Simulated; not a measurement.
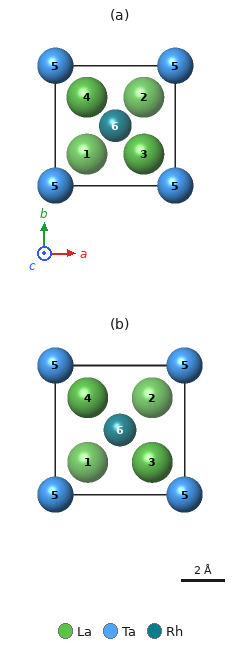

The structure of solid La₄TaRh (a generated structure, set up in P-43m) (coarse preliminary run) before (top) and after (bottom) a relaxation, at one scale.

A spheres-only model of the cell of the calculation, seen along the c axis.

The calculation used an electronic-structure code, DFT PBE, scalar-relativistic, plane waves, PAW.

Input
```yaml
crystal:
  lattice:
    - [5.68978717, 0.0, 0.0]
    - [0.0, 5.68978717, 0.0]
    - [0.0, 0.0, 5.68978717]
  atoms:
    - { symbol: La, position: [0.26275327, 0.26275327, 0.26275327] }
    - { symbol: La, position: [0.73724673, 0.73724673, 0.26275327] }
    - { symbol: La, position: [0.73724673, 0.26275327, 0.73724673] }
    - { symbol: La, position: [0.26275327, 0.73724673, 0.73724673] }
    - { symbol: Ta, position: [0.0, 0.0, 0.0] }
    - { symbol: Rh, position: [0.5, 0.5, 0.5] }
basis:
  ecutwfc: 420
kpoints:
  mp_grid: { grid: [4, 4, 4] }
hamiltonian:
  xc: pbe
scf:
  occupations: { method: gaussian, width: 0.1 }
  lower_state_search: "off"
output:
  forces: true
  stress: true
  eigenvalues: true
relax:
  adjacent_minimum: "off"
  f_tol: 0.04
  max_steps: 70
  cell: { stress_tol: 0.4 }
```

Launched with:
```bash
dft run input.yaml --threads 1 --pin off --max-ram 2560MiB --backend cpu --events-out ev --progress --plain --runs-dir out
```

Q: Describe what moved and what it gained.

A: The largest moves relative to the cell, 0.14 Å, are those of La1, La2, La3 and La4. La2 goes along [1 1 −1]. Rh and Ta stay in place. Cell: a = b = c 5.690 → 6.128 Å (+7.7 %). Volume +24.9 %. Near-neighbour distances that change, for instance: La1–Rh6 2.338 → 2.654 Å, La1–Ta5 2.589 → 2.653 Å. The space group stays P-43m (No. 215). Over 4 accepted moves (5 points after the start) the energy falls by 444 meV per atom. Largest force component: 2.2 eV/Å at the start, 0.0025 eV/Å at the end. Pressure: 16.20 GPa at the start and 0.07 GPa at the end. The SCF was repeated once at an unchanged geometry on a basis and grid sized afresh for the cell, which shifted the energy by 2.1 meV per atom at most. The run took 31 s on 1 thread of Intel(R) Xeon(R) 6975P-C (Granite Rapids), with other jobs on the host, peak memory 0.57 GiB.
